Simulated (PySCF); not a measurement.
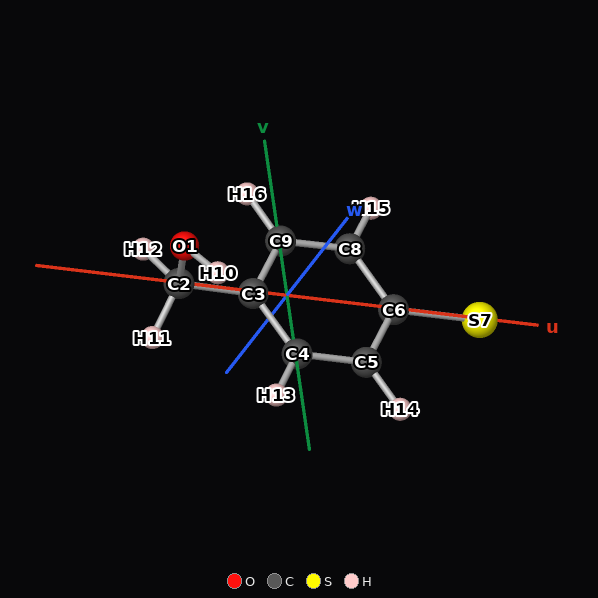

The lines u, v and w are the principal axes of the g tensor. Charge 0, doublet. The geometry was computed by an optimisation with GFN2-xTB. No frequency run is at hand to confirm it as a minimum. Level of theory: UKS B3LYP, pcH-1 on C H O S, non-relativistic, mean-field spin-orbit, GIAO (PySCF 2.14.0). The run warned: orbitally degenerate or nearly so: second-order g, spin-orbit hyperfine and D do not apply.

### Along which axis does g lie farthest from the free-electron value?

Along u (nearly parallel to the C6–S7 bond): the shift is 157367 ppm.

Give the principal values and shifts.

```csv
axis,g,shift (ppm)
u,2.15969,157367
v,2.01268,10361
w,2.00217,−147
```

Run time: the PySCF run behind this (16 atoms in its input) took 82 s of wall time on one thread of Arm Neoverse V2, with a peak memory of 1 GiB. The host was shared, so the time is rough.
